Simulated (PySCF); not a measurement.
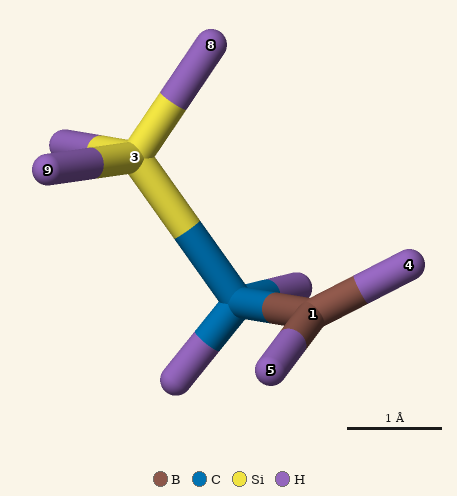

The structure as given in the input (stick view, seen at a tilt; atoms are numbered from 1 in the order of the input). Bond lengths as drawn: B–C 1.54 Å, B–H 1.17 Å, C–H 1.09 Å, C–Si 1.92 Å and H–Si 1.46 to 1.47 Å.

NMR shielding calculation of CH7BSi

The run: NMR shielding calculation of CH7BSi. Method and program: GIAO BHandHLYP/pcSseg-1 NMR shielding, non-relativistic, gas phase (PySCF 2.14.0).

The run did not end well. The geometry comes from this level: GFN2-xTB.

What the program printed
```
final grid: 71952 points
cycle   1  E = -356.5527430069  dE = -7.644e-02  |g| = 2.600e-01  |ddm| = 2.520e+00
cycle   2  E = -356.5645798018  dE = -1.184e-02  |g| = 1.796e-01  |ddm| = 3.586e-01
cycle   3  E = -356.5661681098  dE = -1.588e-03  |g| = 1.667e-01  |ddm| = 2.604e-01
cycle   4  E = -356.5670844771  dE = -9.164e-04  |g| = 1.517e-01  |ddm| = 2.314e-01
cycle   5  E = -356.5677795552  dE = -6.951e-04  |g| = 1.453e-01  |ddm| = 2.157e-01
cycle   6  E = -356.5683683269  dE = -5.888e-04  |g| = 1.345e-01  |ddm| = 2.018e-01
cycle   7  E = -356.5688686630  dE = -5.003e-04  |g| = 1.293e-01  |ddm| = 1.906e-01
cycle   8  E = -356.5693180565  dE = -4.494e-04  |g| = 1.202e-01  |ddm| = 1.796e-01
cycle   9  E = -356.5697106754  dE = -3.926e-04  |g| = 1.155e-01  |ddm| = 1.701e-01
cycle  10  E = -356.5700670202  dE = -3.563e-04  |g| = 1.077e-01  |ddm| = 1.606e-01
cycle  11  E = -356.5703807269  dE = -3.137e-04  |g| = 1.033e-01  |ddm| = 1.522e-01
cycle  12  E = -356.5706655614  dE = -2.848e-04  |g| = 9.642e-02  |ddm| = 1.437e-01
cycle  13  E = -356.5709170264  dE = -2.515e-04  |g| = 9.236e-02  |ddm| = 1.361e-01
cycle  14  E = -356.5711450399  dE = -2.280e-04  |g| = 8.634e-02  |ddm| = 1.285e-01
cycle  15  E = -356.5713466650  dE = -2.016e-04  |g| = 8.259e-02  |ddm| = 1.218e-01
cycle  16  E = -356.5715292156  dE = -1.826e-04  |g| = 7.730e-02  |ddm| = 1.150e-01
cycle  17  E = -356.5716908362  dE = -1.616e-04  |g| = 7.386e-02  |ddm| = 1.090e-01
cycle  18  E = -356.5718369695  dE = -1.461e-04  |g| = 6.920e-02  |ddm| = 1.029e-01
cycle  19  E = -356.5719664829  dE = -1.295e-04  |g| = 6.605e-02  |ddm| = 9.747e-02
cycle  20  E = -356.5720834460  dE = -1.170e-04  |g| = 6.194e-02  |ddm| = 9.209e-02
cycle  21  E = -356.5721872027  dE = -1.038e-04  |g| = 5.906e-02  |ddm| = 8.720e-02
cycle  22  E = -356.5722808060  dE = -9.360e-05  |g| = 5.544e-02  |ddm| = 8.239e-02
cycle  23  E = -356.5723639097  dE = -8.310e-05  |g| = 5.281e-02  |ddm| = 7.800e-02
cycle  24  E = -356.5724388110  dE = -7.490e-05  |g| = 4.961e-02  |ddm| = 7.371e-02
cycle  25  E = -356.5725053604  dE = -6.655e-05  |g| = 4.723e-02  |ddm| = 6.978e-02
cycle  26  E = -356.5725652917  dE = -5.993e-05  |g| = 4.440e-02  |ddm| = 6.594e-02
cycle  27  E = -356.5726185764  dE = -5.328e-05  |g| = 4.223e-02  |ddm| = 6.241e-02
cycle  28  E = -356.5726665267  dE = -4.795e-05  |g| = 3.973e-02  |ddm| = 5.899e-02
cycle  29  E = -356.5727091853  dE = -4.266e-05  |g| = 3.777e-02  |ddm| = 5.583e-02
cycle  30  E = -356.5727475482  dE = -3.836e-05  |g| = 3.555e-02  |ddm| = 5.277e-02
cycle  31  E = -356.5727816962  dE = -3.415e-05  |g| = 3.378e-02  |ddm| = 4.994e-02
cycle  32  E = -356.5728123876  dE = -3.069e-05  |g| = 3.181e-02  |ddm| = 4.720e-02
cycle  33  E = -356.5728397206  dE = -2.733e-05  |g| = 3.021e-02  |ddm| = 4.467e-02
cycle  34  E = -356.5728642741  dE = -2.455e-05  |g| = 2.846e-02  |ddm| = 4.222e-02
cycle  35  E = -356.5728861505  dE = -2.188e-05  |g| = 2.701e-02  |ddm| = 3.995e-02
cycle  36  E = -356.5729057933  dE = -1.964e-05  |g| = 2.546e-02  |ddm| = 3.777e-02
cycle  37  E = -356.5729233015  dE = -1.751e-05  |g| = 2.416e-02  |ddm| = 3.574e-02
cycle  38  E = -356.5729390155  dE = -1.571e-05  |g| = 2.278e-02  |ddm| = 3.379e-02
cycle  39  E = -356.5729530270  dE = -1.401e-05  |g| = 2.160e-02  |ddm| = 3.197e-02
cycle  40  E = -356.5729655980  dE = -1.257e-05  |g| = 2.038e-02  |ddm| = 3.022e-02
cycle  41  E = -356.5729768106  dE = -1.121e-05  |g| = 1.932e-02  |ddm| = 2.859e-02
cycle  42  E = -356.5729868672  dE = -1.006e-05  |g| = 1.823e-02  |ddm| = 2.703e-02
cycle  43  E = -356.5729958398  dE = -8.973e-06  |g| = 1.728e-02  |ddm| = 2.557e-02
cycle  44  E = -356.5730038849  dE = -8.045e-06  |g| = 1.631e-02  |ddm| = 2.418e-02
cycle  45  E = -356.5730110647  dE = -7.180e-06  |g| = 1.546e-02  |ddm| = 2.287e-02
cycle  46  E = -356.5730175007  dE = -6.436e-06  |g| = 1.459e-02  |ddm| = 2.163e-02
cycle  47  E = -356.5730232458  dE = -5.745e-06  |g| = 1.382e-02  |ddm| = 2.046e-02
cycle  48  E = -356.5730283945  dE = -5.149e-06  |g| = 1.305e-02  |ddm| = 1.935e-02
cycle  49  E = -356.5730329915  dE = -4.597e-06  |g| = 1.236e-02  |ddm| = 1.830e-02
cycle  50  E = -356.5730371104  dE = -4.119e-06  |g| = 1.167e-02  |ddm| = 1.730e-02
cycle  51  E = -356.5730407886  dE = -3.678e-06  |g| = 1.106e-02  |ddm| = 1.637e-02
cycle  52  E = -356.5730440837  dE = -3.295e-06  |g| = 1.044e-02  |ddm| = 1.548e-02
cycle  53  E = -356.5730470267  dE = -2.943e-06  |g| = 9.889e-03  |ddm| = 1.464e-02
cycle  54  E = -356.5730496628  dE = -2.636e-06  |g| = 9.341e-03  |ddm| = 1.384e-02
cycle  55  E = -356.5730520176  dE = -2.355e-06  |g| = 8.845e-03  |ddm| = 1.310e-02
cycle  56  E = -356.5730541265  dE = -2.109e-06  |g| = 8.355e-03  |ddm| = 1.238e-02
cycle  57  E = -356.5730560105  dE = -1.884e-06  |g| = 7.911e-03  |ddm| = 1.171e-02
cycle  58  E = -356.5730576976  dE = -1.687e-06  |g| = 7.474e-03  |ddm| = 1.108e-02
SCF not converged, last energy = -356.5730576976
```

This output came from the following input.

The input
```
{"job": {"kind": "nmr", "xc": "BHandHLYP", "basis": "pcSseg-1", "pop": true, "scf": {"diis": false, "max_cycle": 58}}, "charge": 0, "multiplicity": 1}
B     -1.513052    -0.285036    -0.115897
C     -0.327237     0.688253    -0.283937
Si     1.258636    -0.244200     0.256533
H     -1.823179    -0.998235    -0.991923
H     -2.084984    -0.348483     0.904485
H     -0.156564     1.012965    -1.309900
H     -0.387268     1.576872     0.343753
H      1.485793    -1.422911    -0.582835
H      1.169891    -0.654630     1.659857
H      2.386848     0.680060     0.097337
```

The first line tells a small driver script what to run in PySCF; the rest is the geometry in Å.

Run as:
```bash
OMP_NUM_THREADS=1 python <driver script> task.json out
```

Outcome

```tsv
quantity	value
outcome	not converged
total energy	−356.573058 hartree
HOMO	−10.11 eV
LUMO	−0.28 eV
dipole moment	0.67 D
hardware	1 CPU thread, shared host
wall time	8.4 s
peak memory	0.44 GiB
```

Some settings of this run were drawn to be unusual or wrong. The run did not converge. At least one of its steps failed, so the values that rest on that step are not results.

Hardware: one thread of Arm Neoverse V2. The machine was shared with other jobs.
